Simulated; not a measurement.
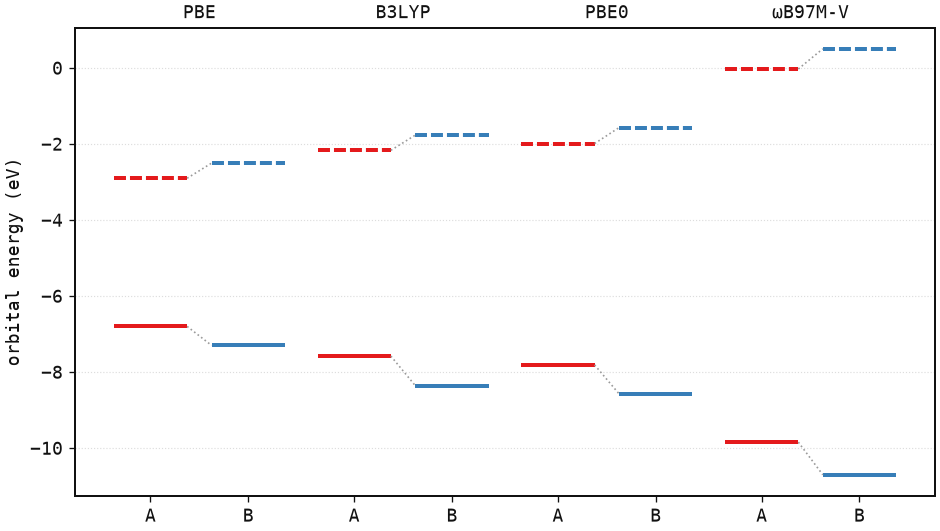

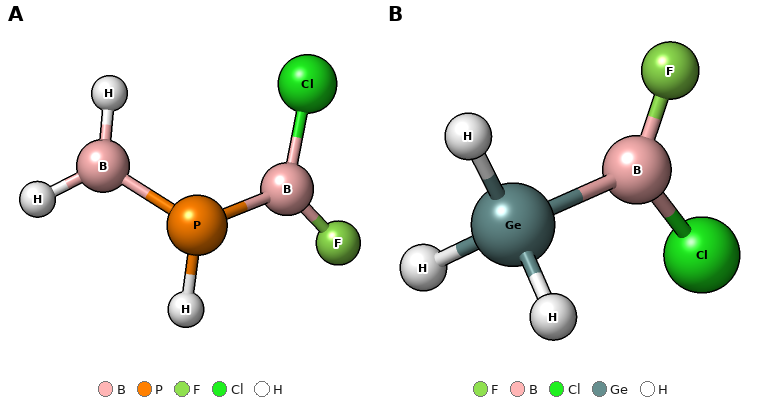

One change: A, B₂PH₃ClF (SMILES BPB(F)Cl), becomes B, BGeH₃ClF (SMILES F[B](Cl)[GeH3]). BPH₃ (bound through P) on B is replaced by GeH₃. HOMO (solid) and LUMO (dashed) computed in def2-TZVPP at PBE0-D4/def2-TZVP geometries, both minima by their frequencies, gas phase. Empty levels above zero depend strongly on the basis.

What does the change do to HOMO and LUMO?

PBE: the HOMO falls by 0.50 eV, the LUMO rises by 0.40 eV, and the separation goes from 3.90 to 4.80 eV. B3LYP: the HOMO falls by 0.78 eV, the LUMO rises by 0.40 eV, and the separation goes from 5.41 to 6.59 eV. PBE0: the HOMO falls by 0.76 eV, the LUMO rises by 0.42 eV, and the separation goes from 5.82 to 7.01 eV. ωB97M-V: the HOMO falls by 0.86 eV, the LUMO rises by 0.53 eV, and the separation goes from 9.82 to 11.21 eV.

Do the functionals agree on the effect?

They agree on the direction for both levels; the HOMO shift lies between −0.86 and −0.50 eV and the LUMO shift between 0.40 and 0.53 eV, while the separations themselves differ by up to 6.4 eV between functionals.

Known limits of this run: one conformer of each flexible molecule.
